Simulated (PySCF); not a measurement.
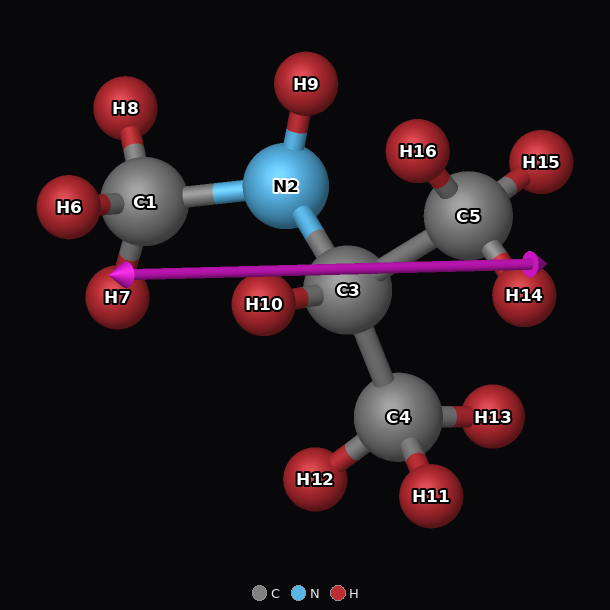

The double arrow shows the direction of the transition dipole to excited singlet state 4 (its length means nothing). Geometry: a frame of a GFN2-xTB molecular-dynamics simulation, not a minimum. Method: TDDFT PBE0/def2-SVPD, vertical, gas phase, core orbitals frozen in the response (PySCF 2.14.0).

> Where does the transition lie, and how strong is it?

6.72 eV (184 nm), oscillator strength 0.065, mainly HOMO → LUMO+3 (weight 0.75); transition dipole 1.60 D.

Cost: the TDDFT PBE0/def2-SVPD run behind this (16 atoms in its input) took 17 s (wall time) on one thread of Arm Neoverse V2, with a peak memory of 0.77 GiB. The host was shared with other jobs, which can slow a run.
